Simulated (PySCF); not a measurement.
Frequency calculation, with input and output: BNH4

System: BNH4.
Method: RKS PBE0-D4/def2-TZVP, density fitting (PySCF 2.14.0).

The geometry comes from this level: PBE0-D4/def2-TZVP.

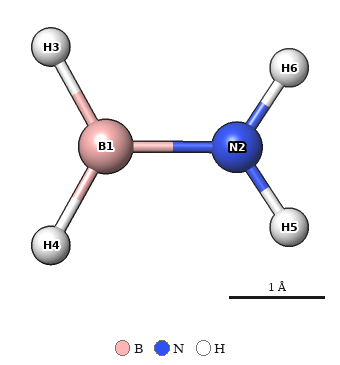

The structure as given in the input (ball-and-stick view, seen on its broad side; atoms are numbered from 1 in the order of the input). Bond lengths as drawn: B–H 1.20 Å, B–N 1.38 Å and H–N 1.01 Å.

Key numbers:

- outcome: converged
- total energy: −2230.3661 eV
- hardware: 4 threads of Arm Neoverse V1, 23 GiB of memory available, shared host
- wall time: 32 s (CPU time 1.8 min)
- peak memory: 1.1 GiB

Input file:
```python
import json, numpy as np
from pyscf import gto, scf, dft, mp, cc
EV, BOHR = 27.211386245988, 0.529177210903
mol = gto.M(atom="""
B -0.281694 -0.675840 0.450022
N -0.251761 0.481422 1.210194
H 0.673416 -1.397340 0.453343
H -1.261931 -0.924221 -0.190645
H -1.017537 1.132129 1.254120
H 0.537771 0.751842 1.771680
""", basis="def2-tzvp", charge=0, spin=0, max_memory=8670, verbose=0)
def mean_field(mol, dm=None):
    mf = dft.RKS(mol, xc="pbe0").density_fit()
    mf.conv_tol = 1e-9; mf.grids.level = 4
    mf.kernel(dm0=dm)
    if not mf.converged: mf = mf.newton().run(mf.mo_coeff, mf.mo_occ)
    assert mf.converged
    return mf
def d4(mol):
    from pyscf.dispersion.dftd4 import DFTD4Dispersion
    real = gto.M(atom=[(mol.atom_pure_symbol(i), mol.atom_coord(i)) for i in range(6)], unit='B', charge=mol.charge, spin=None, basis='def2-svp', verbose=0)
    r = DFTD4Dispersion(real, xc="pbe0", atm=True).get_dispersion(grad=True); return r["energy"], r["gradient"]
def energy_and_gradient(mol, dm=None):
    mf = mean_field(mol, dm); e, g = d4(mol)
    return mf, (mf.e_tot + e) * EV, (mf.nuc_grad_method().kernel()[:6] + g) * EV / BOHR
out = {}
from pyscf.hessian import thermo
mf = mean_field(mol); n = mol.natm; h = mf.Hessian().kernel(); x0 = mol.atom_coords()
for i in range(n):
    for a in range(3):
        g = []
        for s in (1, -1):
            x = x0.copy(); x[i, a] += s * 0.005; g.append(d4(mol.set_geom_(x, unit='B', inplace=False))[1])
        h[i, :, a, :] += (g[0] - g[1]) / 0.01
for i in range(n): h[i, i] -= h[i].sum(0)  # translational sum rule: the analytic Hessian lacks the grid's response
w = thermo.harmonic_analysis(mol, h, imaginary_freq=False)['freq_wavenumber']; r = w[w > 0] * 1.239842e-4; T = [298.15, 498.15, 698.15, 898.15]
print("Vibrations: " + " ".join(f"{a:.2f}" for a in w) + f" cm⁻¹, zero-point energy {r.sum() / 2:.6f} eV")
A = [r.sum() / 2 + 8.617333e-5 * t * np.log(1 - np.exp(-r / 8.617333e-5 / t)).sum() for t in T]
out.update(energy=(mf.e_tot + d4(mol)[0]) * EV, converged=True, hessian=(h.transpose(0, 2, 1, 3).reshape(3 * n, -1) * EV / BOHR**2).round(5).tolist(), temperatures=T, free_energy=A)
out['s2'] = mf.spin_square()[0]; out['nelec'] = mol.nelec
print(f"Total energy {out['energy']:.6f} eV, <S^2> {out['s2']:.4f}")
json.dump(out, open("out.json", "w"), default=float)
```

Command:
```bash
OMP_NUM_THREADS=4 python run.py
```

Output:
```
Vibrations: 628.27 742.54 860.37 1010.19 1135.19 1153.30 1372.98 1645.23 2575.61 2657.33 3615.54 3709.60 cm⁻¹, zero-point energy 1.308414 eV
Total energy -2230.366119 eV, <S^2> 0.0000
```

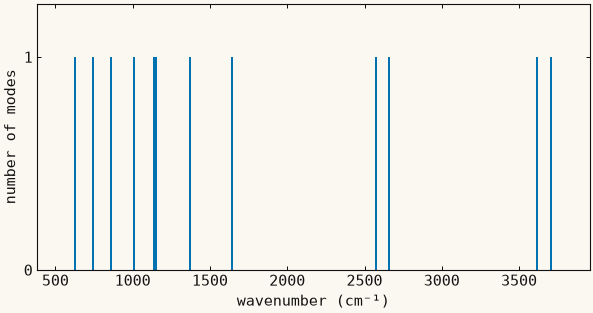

Harmonic vibrational wavenumbers from the force constants; neighbouring modes closer than 14 cm⁻¹ are counted in one stick. 12 modes from 628 to 3710 cm⁻¹, none imaginary.
